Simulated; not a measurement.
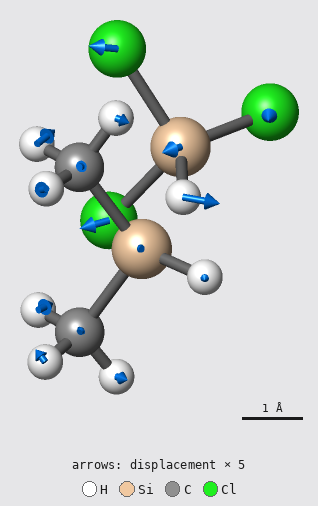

A constrained relaxation of C$_{2}$H$_{8}$Cl$_{3}$Si$_{2}$ (multiplicity 2). The starting structure is drawn; blue arrows show the displacements, magnified 5 times. The two geometries are superimposed by the best rigid fit.

A ball-and-stick model, seen from a free direction.

The reaction that was planned forms H1–Si5 and breaks H1–Si2 (atoms numbered from 1 in input order).

The calculation used an electronic-structure code, UKS PBE0-D4/def2-SVP.

Input
```yaml
crystal:
  periodic: [false, false, false]
  atoms:
    - {symbol: H, position_ang: [0.956500, -0.010300, 0.896600]}
    - {symbol: Si, position_ang: [-0.297400, -1.175400, -0.098600]}
    - {symbol: C, position_ang: [0.174100, -0.807800, -1.896700]}
    - {symbol: C, position_ang: [-1.979600, -0.447900, 0.380700]}
    - {symbol: Si, position_ang: [1.746900, 1.494100, 1.415100]}
    - {symbol: Cl, position_ang: [0.149300, 2.552400, 2.080400]}
    - {symbol: Cl, position_ang: [2.310000, 2.256600, -0.378400]}
    - {symbol: Cl, position_ang: [3.275200, 1.802200, 2.719800]}
    - {symbol: H, position_ang: [-0.160900, -2.589300, 0.255500]}
    - {symbol: H, position_ang: [-0.526600, -1.265400, -2.592400]}
    - {symbol: H, position_ang: [0.179500, 0.261500, -2.091400]}
    - {symbol: H, position_ang: [1.164000, -1.186200, -2.131600]}
    - {symbol: H, position_ang: [-2.014000, 0.621100, 0.189300]}
    - {symbol: H, position_ang: [-2.787200, -0.909100, -0.183600]}
    - {symbol: H, position_ang: [-2.189900, -0.596600, 1.435200]}
basis:
  gaussian: {orbitals: def2-SVP}
magnetization: {spin_polarized: true, initial_magnetization: 1}
hamiltonian: {xc: pbe0, dispersion: d4}
relax: {f_tol: 0.04, max_steps: 150, escape_saddle: false, constraints: [{distance: [0, 4]}, {distance: [0, 1]}]}
```

Command:
```bash
dft run in.yaml --threads 4 --pin off --events-out ev --progress --plain --max-ram 66560MiB --backend cuda --devices 0, --max-vram 37GiB
```

> What did the optimiser do to the structure, and how much energy did it gain?

The largest move after the best rigid fit is that of H1, 0.13 Å. By element the largest moves are H 0.13 Å, Cl 0.11 Å, Si 0.08 Å, C 0.04 Å. Among the contacts that change: Si5–Cl6 2.029 → 2.069 Å, Si2–H9 1.464 → 1.497 Å, Si2–C3 1.895 → 1.873 Å, C3–H10 1.088 → 1.103 Å. Bond angles that change, for instance: H1–Si5–Cl8 130.5° → 123.1°, H1–Si5–Cl6 100.8° → 104.7°, H1–Si5–Cl7 100.6° → 104.4°. Over 4 geometry steps the energy falls by 3.08 kcal/mol. Largest force component left free by the constraints: 0.93 eV/Å at the start, 0.026 eV/Å at the end. The run took about 11 s of wall time on a shared GPU.

Hardware used: one NVIDIA H100 GPU, with 4 threads of AMD EPYC 7R13. The host and GPU were shared with other jobs. The program was a development build.
